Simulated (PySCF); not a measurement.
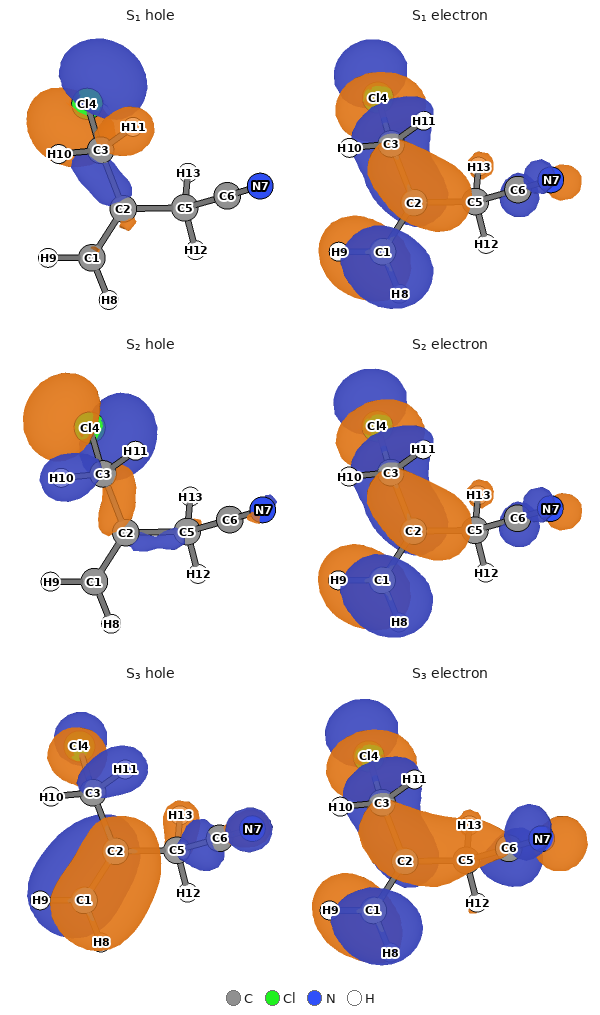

Figure. C5H6ClN, SMILES `C=C(CCl)CC#N`. Leading natural transition orbitals (full linear response singlet states).

Method: PBE0/def2-SVP; geometry: GFN2-xTB; program: PySCF. No frequency check shows the geometry to be a minimum. GFN2-xTB bond lengths at metals and heavier atoms can be off by up to 0.1 Å and shapes distorted, which carries into these values. Without diffuse functions Rydberg states are missing, so the states' numbers hold for this basis only.

Describe these excited states.

Answer. By state:
- S₁: 6.44 eV (192 nm), f = 0.008, charge transfer, whose energy this functional puts too low; the leading pair carries 100 %; hole on Cl4 (80 %) and C3 (8 %), electron on C1 (29 %), C2 (21 %) and Cl4 (18 %); their centroids lie 2.0 Å apart; S₂ lies within 0.1 eV of it.
- S₂: 6.54 eV (189 nm), f = 0.013, charge transfer, whose energy this functional puts too low; the leading pair carries 100 %; hole on Cl4 (75 %) and C3 (7 %), electron on C1 (29 %), C2 (21 %) and Cl4 (17 %); their centroids lie 2.0 Å apart; S₁ lies within 0.1 eV of it.
- S₃: 7.23 eV (172 nm), f = 0.317 (bright); the leading pair carries 97 %; hole on C1 (38 %), C2 (31 %) and Cl4 (6 %), electron on C1 (24 %), C2 (17 %) and Cl4 (16 %); their centroids lie 0.5 Å apart.

Run time: 7.5 min on 1 thread of Intel(R) Xeon(R) Processor (shared host), peak memory 0.85 GiB.
